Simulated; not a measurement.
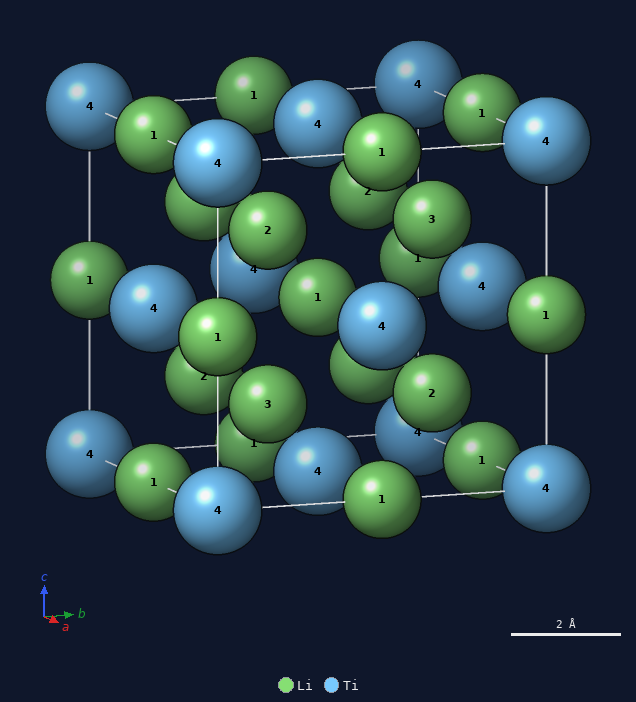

Figure 1. The structure as given in the input (spheres-only view of the cell 4 times as large as that of the calculation, set on its symmetry axes, seen slightly off an axis; atoms are numbered from 1 in the order of the input).

# Geometry relaxation of Li₃Ti

System: Li₃Ti (4 atoms in the cell).
Method: DFT PBE, scalar-relativistic, plane waves, PAW, no spin polarisation.

The structure was made by swapping elements on the sites of another compound; it need not be a known phase. It belongs to a series of runs on one base structure; here: BiF3 (D0_3) type (Fm-3m, No. 225). Figures and captions count atoms from 1; the log counts them from 0 in places.

## What the program printed
```
Engine: dft, x86_64-unknown-linux-gnu
Pseudopotentials: kind: paw
Pseudopotential: Li, paw, valence charge 3, recommended cutoff 420 eV (normal), Li.paw
Pseudopotential: Ti, paw, valence charge 12, recommended cutoff 420 eV (normal), Ti.paw
Functional definition: PBE
  parameter kappa = 0.804
  parameter beta = 0.06672455060314922
  exchange = pbe_x(kappa = kappa, mu = beta*pi^2/3)
  correlation = pbe_c(beta = beta)
Crystal: 4 atoms, lattice volume = 68.986 Å³
Basis set: ecut = 420 eV, 1363 PW (Γ), exchange–correlation on 64×64×64 points (8 copies of the dense FFT grid, shifted against one another)
Bands: 15, of which v1, the nominal top of the filled ones, is band 11 counted from 1 (10 counted from 0)
Symmetry: 48 space group operations
Space group: Fm-3m (ITA 225), of the structure as read, at distance tolerance 4.1e-5 Å
k-points: 72 of 1728
Non-local potential: Li, projectors of the file, l = 0: 3, l = 1: 2, l = 2: 1
Non-local potential: Ti, projectors of the file, l = 0: 3, l = 1: 2, l = 2: 3, l = 3: 1
PAW form: soft (Blöchl's): semilocal exchange-correlation on the pseudo side does not see the compensation charge
PAW one-centre angular grid: Li, 110 points (default); XC on 64 Gauss nodes
PAW one-centre angular grid: Ti, 590 points (default); XC on 64 Gauss nodes
Initial density: superposition of atomic densities (neutral atoms: chi_scale 0, normalization atom), corrected by the library's trained network
Initial wavefunctions: pseudopotential atomic-orbital guess
Functional: x = pbe(κ = 0.804, μ = 0.2195149727645171), c = pbe(β = 0.06672455060314922)
SCF iter   1: F=—  HF=-3111.735310 eV  |F-HF|=—  |Δ(HF+E_count)|=         —  Δρ=9.47e-4  dr2=6.91e-4  ethr=1.77e-3  ⟨swp⟩=4.1  Hψ=4612  notcnv=0
preconditioner: auto → Kerker (q_TF=auto, 2.238 Å⁻¹)  [metal: Δε(μ)=0.016 eV  Ē_g=2.193 eV  σ=0.100 eV  W_gap=0.09  n_scr=14 (ndim 8)  ℏωp=11.8 eV  f_vac=0.000  D(μ)=7.10/eV (n_scr^D=88)]
SCF iter   2: F=—  HF=-3111.735385 eV  |F-HF|=—  |Δ(HF+E_count)|=   7.44e-5  Δρ=5.60e-4  dr2=2.51e-4  ethr=3.29e-6  ⟨swp⟩=1.7  Hψ=1827  notcnv=0
SCF iter   3: F=—  HF=-3111.735520 eV  |F-HF|=—  |Δ(HF+E_count)|=   1.36e-4  Δρ=8.29e-5  dr2=8.12e-6  ethr=1.20e-6  ⟨swp⟩=2.0  Hψ=1343  notcnv=0
SCF iter   4: F=—  HF=-3111.735504 eV  |F-HF|=—  |Δ(HF+E_count)|=   1.63e-5  Δρ=2.97e-5  dr2=7.62e-7  ethr=3.86e-8  ⟨swp⟩=2.5  Hψ=1738  notcnv=0
SCF iter   5: F=—  HF=-3111.735504 eV  |F-HF|=—  |Δ(HF+E_count)|=   6.24e-8  Δρ=1.17e-5  dr2=1.41e-7  ethr=3.63e-9  ⟨swp⟩=2.1  Hψ=1361  notcnv=0
SCF iter   6: F=-3111.735504 eV  HF=-3111.735504 eV  |F-HF|=1.51e-9  |Δ(HF+E_count)|=   2.49e-8  Δρ=2.17e-6  dr2=4.53e-9  ethr=4.76e-10  ⟨swp⟩=6.1  Hψ=4817  notcnv=0
SCF 1 converged in 6 iterations: F = -3111.735504 eV  dr2 = 4.53e-9
  greatest PAW one-centre occupation: 1.000 electrons in one spin orbital (limit 2), on the Li atom at site 2 (counted from 0), in its partial waves of l = 0
relax step   1: F+E_penalty+E_count = -3111.73550406 eV  Δ(F+E_penalty+E_count) = +0.000e0 eV  max|allowed force component| = 2.891e-18 eV/Å  Δτ_max = 0.0000 Å  P = +0.299 GPa  Ω = 68.986 Å³  (6 SCF iters, dr2 threshold 1.00e-7 eV, accepted)
Crystal: 4 atoms, lattice volume = 69.794 Å³
Initial density: handed on by an earlier stage of this run
Initial wavefunctions: those handed on with the density
iter 1 solved again at ethr=6.99e-6 eV; its pass at ethr=3.10e-3 eV (dr2=1.47e-3 eV) is discarded
SCF iter   1: F=—  HF=-3111.736380 eV  |F-HF|=—  |Δ(HF+E_count)|=         —  Δρ=1.18e-3  dr2=1.79e-3  ethr=6.99e-6  ⟨swp⟩=2.0  Hψ=5446  notcnv=0
preconditioner: auto → Kerker (q_TF=auto, 2.233 Å⁻¹)  [metal: Δε(μ)=0.012 eV  Ē_g=2.163 eV  σ=0.100 eV  W_gap=0.07  n_scr=14 (ndim 8)  ℏωp=11.8 eV  f_vac=0.000  D(μ)=7.15/eV (n_scr^D=112)]
SCF iter   2: F=—  HF=-3111.736200 eV  |F-HF|=—  |Δ(HF+E_count)|=   1.80e-4  Δρ=4.71e-4  dr2=3.27e-4  ethr=6.99e-6  ⟨swp⟩=1.6  Hψ=1125  notcnv=0
SCF iter   3: F=—  HF=-3111.736163 eV  |F-HF|=—  |Δ(HF+E_count)|=   3.70e-5  Δρ=5.49e-5  dr2=2.84e-6  ethr=1.56e-6  ⟨swp⟩=1.9  Hψ=1199  notcnv=0
SCF iter   4: F=—  HF=-3111.736145 eV  |F-HF|=—  |Δ(HF+E_count)|=   1.80e-5  Δρ=1.09e-5  dr2=8.97e-8  ethr=1.35e-8  ⟨swp⟩=2.0  Hψ=1329  notcnv=0
iter 5 did not close the SCF: its close was put off for the readings that it lacked (scf_convergence_deferred on its scf_iter line)
SCF iter   5: F=-3111.736145 eV  HF=-3111.736145 eV  |F-HF|=1.96e-9  |Δ(HF+E_count)|=  1.97e-10  Δρ=2.40e-6  dr2=6.31e-9  ethr=4.27e-10  ⟨swp⟩=1.7  Hψ=1459  notcnv=0
SCF iter   6: F=-3111.736145 eV  HF=-3111.736145 eV  |F-HF|=2.46e-10  |Δ(HF+E_count)|=  4.29e-10  Δρ=6.72e-7  dr2=5.04e-10  ethr=3.00e-11  ⟨swp⟩=4.0  Hψ=4875  notcnv=0
SCF 2 converged in 6 iterations: F = -3111.736145 eV  dr2 = 5.04e-10
relax step   2: F+E_penalty+E_count = -3111.73614523 eV  Δ(F+E_penalty+E_count) = -6.412e-4 eV  max|allowed force component| = 2.458e-18 eV/Å  Δτ_max = 0.0000 Å  P = -0.034 GPa  Ω = 69.794 Å³  energy of the carried Pulay correction = -2.060e-5 eV  (6 SCF iters, dr2 threshold 2.23e-7 eV, accepted)
Initial wavefunctions: pseudopotential atomic-orbital guess (no wavefunctions were taken with the density)
iter 1 solved again at ethr=2.71e-9 eV; its pass at ethr=3.10e-3 eV (dr2=5.68e-7 eV) is discarded
SCF iter   1: F=—  HF=-3111.736173 eV  |F-HF|=—  |Δ(HF+E_count)|=         —  Δρ=4.49e-5  dr2=3.25e-8  ethr=2.71e-9  ⟨swp⟩=3.0  Hψ=8019  notcnv=0
preconditioner: auto → Kerker (q_TF=auto, 2.233 Å⁻¹)  [metal: Δε(μ)=0.016 eV  Ē_g=2.170 eV  σ=0.100 eV  W_gap=0.09  n_scr=14 (ndim 8)  ℏωp=11.8 eV  f_vac=0.000  D(μ)=7.16/eV (n_scr^D=112)]
SCF iter   2: F=—  HF=-3111.736162 eV  |F-HF|=—  |Δ(HF+E_count)|=   1.02e-5  Δρ=2.27e-5  dr2=8.61e-9  ethr=1.55e-10  ⟨swp⟩=2.0  Hψ=1784  notcnv=0
SCF iter   3: F=—  HF=-3111.736164 eV  |F-HF|=—  |Δ(HF+E_count)|=   1.84e-6  Δρ=1.64e-6  dr2=1.39e-10  ethr=4.10e-11  ⟨swp⟩=2.2  Hψ=1480  notcnv=0
SCF iter   4: F=—  HF=-3111.736164 eV  |F-HF|=—  |Δ(HF+E_count)|=   9.20e-9  Δρ=1.72e-7  dr2=4.01e-11  ethr=1.00e-12  ⟨swp⟩=2.0  Hψ=1783  notcnv=0
iter 5 did not close the SCF: its close was put off for the readings that it lacked (scf_convergence_deferred on its scf_iter line)
SCF iter   5: F=-3111.736164 eV  HF=-3111.736164 eV  |F-HF|=1.82e-12  |Δ(HF+E_count)|=  1.23e-11  Δρ=3.62e-8  dr2=2.00e-12  ethr=1.00e-12  ⟨swp⟩=1.0  Hψ=1080  notcnv=0
iter 6 did not close the SCF: its close was put off for the readings that it lacked (scf_convergence_deferred on its scf_iter line)
SCF iter   6: F=-3111.736164 eV  HF=-3111.736164 eV  |F-HF|=9.09e-13  |Δ(HF+E_count)|=  1.36e-12  Δρ=8.37e-9  dr2=6.02e-14  ethr=1.00e-12  ⟨swp⟩=1.0  Hψ=1080  notcnv=0
iter 7 did not close the SCF: its close was put off for the readings that it lacked (scf_convergence_deferred on its scf_iter line)
SCF iter   7: F=-3111.736164 eV  HF=-3111.736164 eV  |F-HF|=0.00e0  |Δ(HF+E_count)|=  4.55e-13  Δρ=2.32e-9  dr2=4.86e-15  ethr=1.00e-12  ⟨swp⟩=1.0  Hψ=1080  notcnv=0
iter 8 did not close the SCF: its close was put off for the readings that it lacked (scf_convergence_deferred on its scf_iter line)
SCF iter   8: F=-3111.736164 eV  HF=-3111.736164 eV  |F-HF|=4.55e-13  |Δ(HF+E_count)|=    0.00e0  Δρ=4.95e-10  dr2=1.87e-16  ethr=1.00e-12  ⟨swp⟩=1.0  Hψ=1080  notcnv=0
SCF iter   9: F=-3111.736164 eV  HF=-3111.736164 eV  |F-HF|=4.55e-13  |Δ(HF+E_count)|=    0.00e0  Δρ=1.39e-10  dr2=2.36e-17  ethr=1.00e-12  ⟨swp⟩=1.1  Hψ=2453  notcnv=0
SCF 3 converged in 9 iterations: F = -3111.736164 eV  dr2 = 2.36e-17
relax step   3: F+E_penalty+E_count = -3111.73616422 eV  Δ(F+E_penalty+E_count) = -1.899e-5 eV  max|allowed force component| = 3.614e-18 eV/Å  Δτ_max = 0.0000 Å  P = -0.034 GPa  Ω = 69.794 Å³  stress off target by 3.41e-2 GPa  SCF on the basis re-selected at this cell (its energy is not comparable with the rows above)  (9 SCF iters)
```

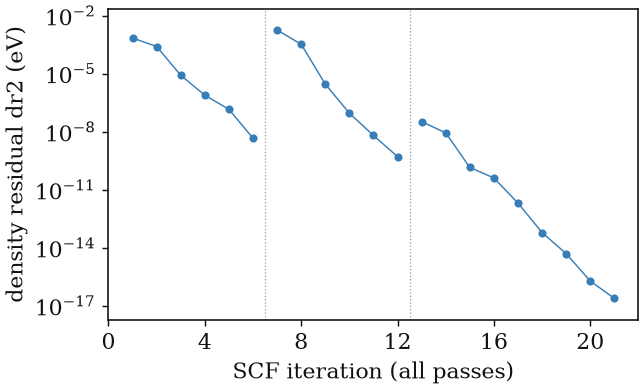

Figure 2. Convergence of the self-consistent field: density residual dr2 against the SCF iteration. The dotted lines part the SCF passes of the relaxation: geometry steps, rejected trials and re-solves on a re-selected basis. The passes take 6, 6 and 9 iterations.

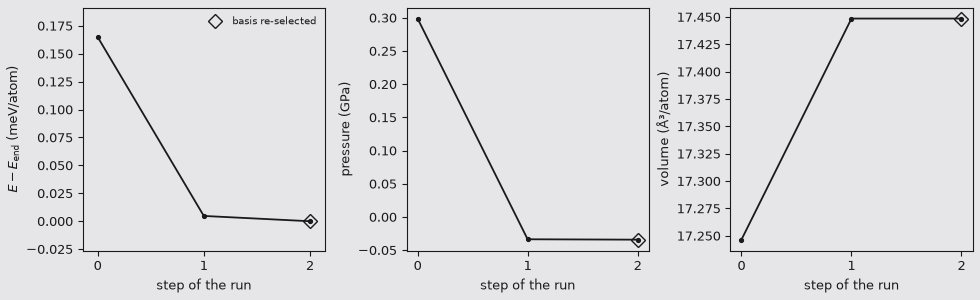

Figure 3. Progress of the relaxation, step by step (the first geometry is step 0 here and step 1 in the log). No atom moves by more than 0.005 Å relative to the cell. Over 1 geometry step the energy falls by 0.2 meV per atom. All forces vanish by symmetry, so only the cell relaxes. Pressure: 0.30 GPa at the start and −0.03 GPa at the end. A last SCF at the same geometry on a re-selected plane-wave basis shifts the energy by next to nothing (0.0 meV per atom).

```
basis re-selected at this cell: Δ(F+E_penalty+E_count) = -1.899e-5 eV, ΔP = -0.001 GPa vs the last step (what re-selecting the basis moved, of the pressure what is left beyond the Pulay correction that the steps carried, after the strain that the cell walked since its last selection, with what the two solves' SCF thresholds leave and, on support functions, any second-order correction that the steps lacked; it is no measure of the basis error at this ecutwfc). This SCF's stress stands 3.41e-2 GPa from its target on what of the cell is left free (relax.cell.stress_tol is 5.00e-2 GPa) and its largest allowed force component is 3.61e-18 eV/Å (relax.f_tol is 1.00e-2 eV/Å): within both
SCF converged after 9 iterations
Free energy (F): -3111.736164 eV
Harris-Foulkes:  -3111.736164 eV  (|F-HF|=4.55e-13)
Internal energy: -3111.700363 eV  (E = F + TS)
E sigma→0 (E₀):  -3111.718264 eV
Entropy (-TS):   -0.035801 eV (-8.950 meV/atom)
Fermi energy:    4.090038 eV
--- Per-component energies (eV) ---
  E_band       = -508.421187
  E_kinetic    = 334.776433
  E_local      = -1593.085009  (includes V_loc(G=0)·N_el)
  E_nonlocal   = -88.386581
  E_hartree    = 603.382922
  E_xc         = -126.252207
  E_vxc        = -158.853588  (∫ρ·V_xc dr)
  E_paw        = -1111.402258  (= ΣΔE_a)
  E_vpaw       = -209.638444  (= ΣTr[D̂ρ^β])
  E_aug_tail   = 0.000159  (compensation charges beyond the density's cutoff)
  E_ewald      = -1130.733822
  E_smearing   = -0.035801  (= −TS)
  E_closure    = -0.000000  (closes the sum)
  Σ components = -3111.736164   (vs F -3111.736164, Δ=0.00e0)
--- Forces (eV/Å), atoms counted from 1 ---
  atom   1  Li    -0.00000000     0.00000000    -0.00000000
  atom   2  Li    -0.00000000    -0.00000000     0.00000000
  atom   3  Li     0.00000000    -0.00000000    -0.00000000
  atom   4  Ti     0.00000000     0.00000000    -0.00000000
  max |Σ_I F_I| component: 1.73e-18 eV/Å
--- Stress (GPa, compression-positive) ---
       -0.034133       0.000000       0.000000
       -0.000000      -0.034133      -0.000000
        0.000000      -0.000000      -0.034133
  P = ⅓ Tr σ = -0.0341 GPa (-0.341 kbar)
--- Band table (eV; the first three rows and the last of 72) ---
  k-point 0: bands = ["-53.1453", "-41.1711", "-41.1230", "-41.1209", "-29.4020", "-29.4020", "-29.4020", "-0.0208", "3.9536", "3.9536", "3.9536", "4.7749", "4.7749", "8.5119", "8.5119"]
  k-point 1: bands = ["-53.1453", "-41.1706", "-41.1232", "-41.1213", "-29.4022", "-29.4020", "-29.4020", "0.0394", "3.9200", "3.9738", "3.9738", "4.7456", "4.7456", "7.9987", "8.4781"]
  k-point 2: bands = ["-53.1453", "-41.1693", "-41.1237", "-41.1222", "-29.4026", "-29.4021", "-29.4021", "0.2187", "3.8146", "4.0173", "4.0173", "4.6901", "4.6901", "7.0693", "8.3750"]
  k-point 71: bands = ["-53.1451", "-41.1596", "-41.1279", "-41.1279", "-29.4038", "-29.4038", "-29.4034", "2.8402", "2.9516", "3.4698", "3.4698", "4.9789", "5.0263", "5.0263", "5.0308"]
--- Relaxed structure (2 steps of the walk, 2 accepted, 1 SCFs on fresh bases) ---
  F+E_penalty+E_count = -3111.73616422 eV   max|allowed force component| = 3.614e-18 eV/Å   (the final SCF, on the basis selected at the relaxed cell)
  cell:  # Å, volume = 69.7943 Å³
    - [-1.9107645123358467e-35, 3.267858455911742, 3.267858455911742]
    - [3.267858455911742, 1.2738430082238976e-35, 3.267858455911742]
    - [3.267858455911742, 3.267858455911742, -2.547686016447795e-35]
  atoms:
    - { symbol: Li, position: [0.5000000000000001, 0.5000000000000001, 0.5000000000000001] }
    - { symbol: Li, position: [0.25000000000000006, 0.25000000000000006, 0.25000000000000006] }
    - { symbol: Li, position: [0.75, 0.75, 0.75] }
    - { symbol: Ti, position: [9.984064549394927e-35, -8.32005379116244e-35, -7.580493454170223e-35] }
```

## Trajectory as extended XYZ (Å, eV, eV/Å), 3 frames, from step=1 to step=3
```
4
Lattice="0.0000 3.2552 3.2552 3.2552 0.0000 3.2552 3.2552 3.2552 0.0000" Properties=species:S:1:pos:R:3:forces:R:3 step=1 energy=-3111.73550 pressure_GPa=0.30
Li    3.2552    3.2552    3.2552    0.0000   0.0000   0.0000
Li    1.6276    1.6276    1.6276    0.0000   0.0000   0.0000
Li    4.8828    4.8828    4.8828    0.0000   0.0000   0.0000
Ti    0.0000    0.0000    0.0000    0.0000   0.0000   0.0000
4
Lattice="0.0000 3.2679 3.2679 3.2679 0.0000 3.2679 3.2679 3.2679 0.0000" Properties=species:S:1:pos:R:3:forces:R:3 step=2 energy=-3111.73614 pressure_GPa=-0.03
Li    3.2679    3.2679    3.2679    0.0000   0.0000   0.0000
Li    1.6339    1.6339    1.6339    0.0000   0.0000   0.0000
Li    4.9018    4.9018    4.9018    0.0000   0.0000   0.0000
Ti    0.0000    0.0000    0.0000    0.0000   0.0000   0.0000
4
Lattice="0.0000 3.2679 3.2679 3.2679 0.0000 3.2679 3.2679 3.2679 0.0000" Properties=species:S:1:pos:R:3:forces:R:3 step=3 energy=-3111.73616 pressure_GPa=-0.03
Li    3.2679    3.2679    3.2679    0.0000   0.0000   0.0000
Li    1.6339    1.6339    1.6339    0.0000   0.0000   0.0000
Li    4.9018    4.9018    4.9018    0.0000   0.0000   0.0000
Ti    0.0000    0.0000    0.0000    0.0000   0.0000   0.0000
```

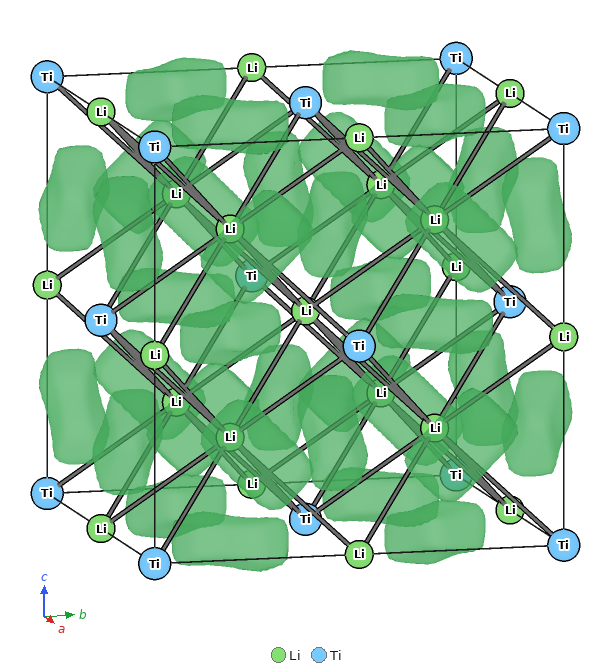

Figure 4. Isosurface of the ELF at 0.6 (green), seen slightly off an axis. Core shells and regions of very low density are left out. Sticks mark near contacts. The outline is the cell set on symmetry axes. Values along the shortest contacts: Li–Li (2.83 Å): the ELF is about 0.50 at the midpoint (no shared electron pair). Li–Ti (2.83 Å): the ELF is about 0.20 at the midpoint; no localised pair between them. The fields are those of the smooth PAW valence density.

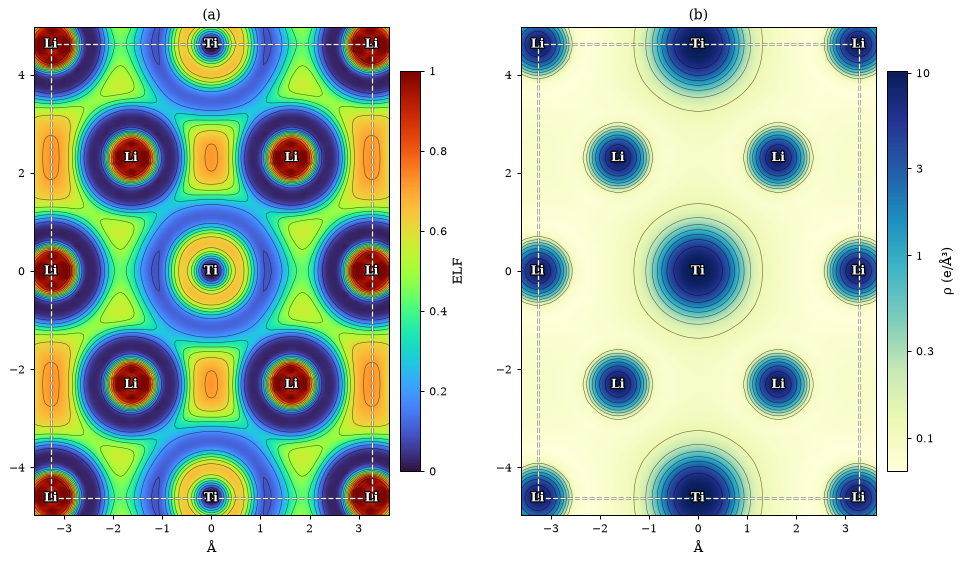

Figure 5. (a) electron localisation function; (b) valence electron density on the (110) plane of the conventional cell. The section cuts through Li and Ti sites. Li–Li (2.83 Å): ρ at the midpoint is about 0.07 e/Å³; the ELF is about 0.50 at the midpoint (no localised pair between them). Li–Ti (2.83 Å): ρ at the midpoint is about 0.11 e/Å³; the ELF is about 0.20 at the midpoint (no localised pair between them). Away from the nuclei the density in this plane falls to 0.07 e/Å³ at its lowest. The strong features right at Li and Ti lie inside the PAW spheres (semicore, d or f shells) and say nothing about bonding.

This output came from the following input.

## Input
```yaml
crystal:
  lattice:
    - [0.0, 3.2551940796, 3.2551940796]
    - [3.2551940796, 0.0, 3.2551940796]
    - [3.2551940796, 3.2551940796, 0.0]
  atoms:
    - { symbol: Li, position: [0.5, 0.5, 0.5] }
    - { symbol: Li, position: [0.25, 0.25, 0.25] }
    - { symbol: Li, position: [0.75, 0.75, 0.75] }
    - { symbol: Ti, position: [0.0, 0.0, 0.0] }
basis:
  ecutwfc: 420
kpoints:
  mp_grid: { grid: [12, 12, 12] }
hamiltonian:
  xc: pbe
scf:
  occupations: { method: gaussian, width: 0.1 }
output:
  forces: true
  stress: true
  eigenvalues: true
  write_density: true
  write_potential: true
  elf: true
  volumetric_format: npy
relax:
  adjacent_minimum: "off"
  f_tol: 0.01
  max_steps: 80
  cell: { stress_tol: 0.05 }
```

Launched with:
```bash
dft run input.yaml --threads 1 --pin off --max-ram 2560MiB --backend cpu --events-out ev --progress --plain --runs-dir out
```

## Results in brief

- outcome: converged
- space group (tolerance 0.01 Å): Fm-3m (225)
- electrons treated: 21
- free energy: −3111.7362 eV
- Fermi energy: 4.090 eV
- gap on the k-point mesh: none (metallic)
- pressure: −0.03 GPa
- final volume: 69.79 Å³
- largest force (length of the vector) at the end: under 0.001 eV/Å
- final cell: a = 4.621 Å, b = 4.621 Å, c = 4.621 Å, α = 60.00°, β = 60.00°, γ = 60.00°
- hardware: 1 thread of Intel Xeon (Granite Rapids), 128 GiB of memory available, shared host
- wall time: 7.2 s
- peak memory: 0.43 GiB
